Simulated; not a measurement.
| atom | x (Å) | y (Å) | z (Å) |
| --- | --- | --- | --- |
| Si | -0.7967 | 0.0422 | -0.2948 |
| O | 0.6679 | 1.1051 | -1.0701 |
| S | -1.2109 | -1.0555 | -1.8933 |
| H | 0.5886 | 0.6731 | -1.9498 |
| H | -1.6383 | 1.1963 | 0.1176 |
| C | 0.0903 | -0.6049 | 1.2117 |
| H | 1.5446 | 0.9020 | -0.7164 |
| H | 0.8787 | -1.3104 | 0.9394 |
| H | -0.6297 | -1.1480 | 1.8304 |
| H | 0.5057 | 0.2000 | 1.8253 |

The product side of a reaction path; geometry: PBE0-D4/def2-TZVP.

Level of theory: RKS PBE0-D4/def2-TZVPP.

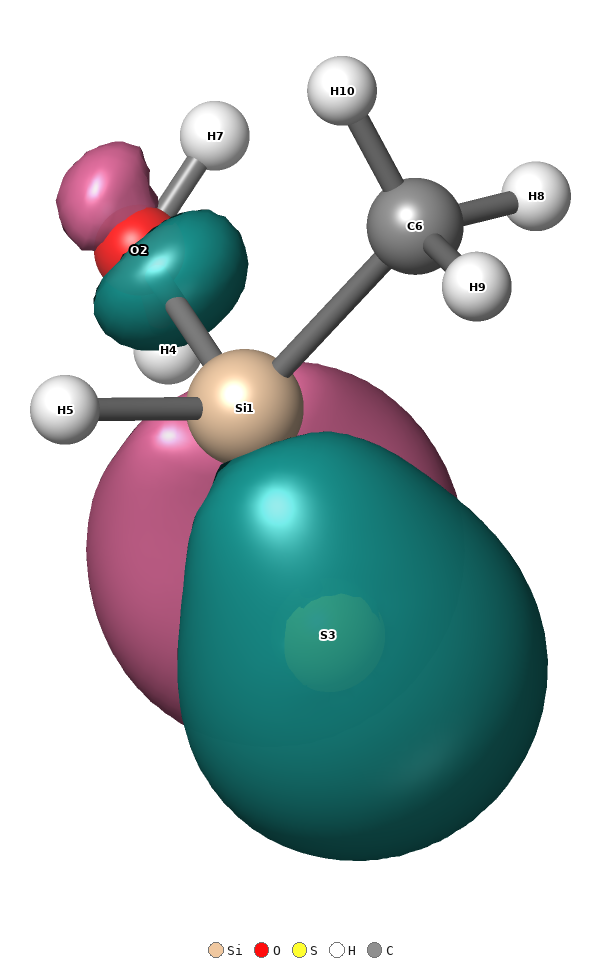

CH$_{6}$OSSi. The HOMO−1 at ±0.1 Å⁻³ᐟ² (teal and pink are the two phases), seen at an oblique angle.

**Where does this orbital lie, and at what energy?**

It lies mainly on S3 (about 75 %) and Si1 (about 15 %); largely a lone pair of S3. Its energy is −6.64 eV.

The PBE0-D4/def2-TZVPP run behind this (10 atoms in its input) took 2.7 s on 4 threads of Intel Xeon at 2.7 GHz. The host was shared with other jobs. The program was a development build.
